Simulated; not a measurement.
# How bonds meet in amorphous 90TeO₂–10Bi₂O₃ (mol %)

Amorphous 90TeO₂–10Bi₂O₃ (mol %) at 5.85 g/cm³. 96 atoms were held at 1800 K for 1 ps with the machine-learned potential MACE-MP-0b2 and cooled to 300 K within 6.6 ps, a quench that leaves the atoms little time to order. After that the atoms were relaxed with PBE in the fixed cell. At this density PBE finds a pressure of 2.0 GPa: the cell would rather grow.

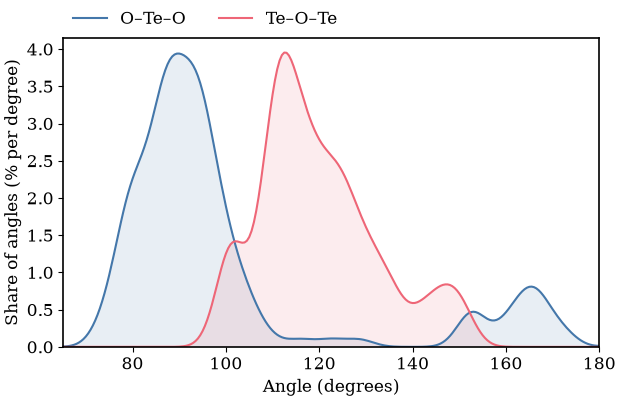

The O–Te–O angles average 100.2° with a standard deviation of 25.9°; 18 of the 27 Te atoms have four neighbours, 8 three and 1 five, counted to 2.4 Å. The Te–O–Te angles average 119.8° with a standard deviation of 12.7°. The curves are smoothed by 3°.

Unless a measurement is named, the values are calculated.

Cost of the run (relaxation of atoms, PBE, Bi2Te9O21, 96 atoms, k-mesh 1×1×1, cutoff 420 eV): 5.9 min of wall time on 4 threads of Arm Neoverse V2, shared host.
